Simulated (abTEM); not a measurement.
# Intensity of 002 against tilt in YAs

YAs in the cubic space group Fm3̄m, with a = 5.822 Å. A beam of 300 keV electrons is tilted in steps through the Bragg condition of 002 (1.0 on the axis, a tilt of 3.38 mrad), in a multislice simulation (abTEM) with the atoms at rest. It is also turned 37 mrad off the zone axis [110], so that at the Bragg condition 64 % or more of the intensity stays in the row of reflections through the direct beam and 002.

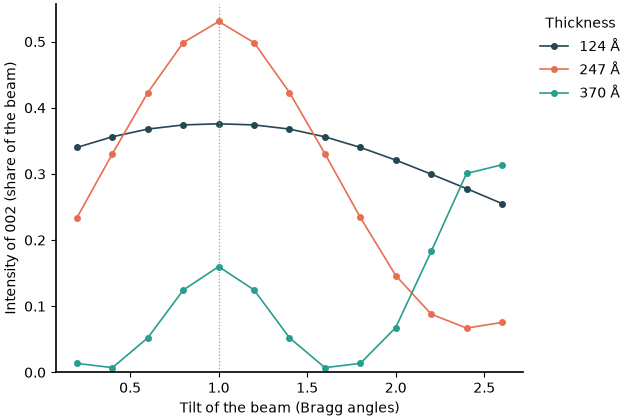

Behind 124 Å the curve is a single broad hump of 38 %. Behind 370 Å the highest value shown is 31 %, at 2.6 Bragg angles. The potential includes the change by bonding. With free atoms alone the curve for 370 Å would differ by up to 4 % of its highest value; such differences let electron diffraction measure bonding. Whether YAs takes this structure at room conditions isn't tested here.

Cost of the run (abTEM, rocking curves, YAs): 42 s of wall time on 1 thread of Arm Neoverse N1, shared host.
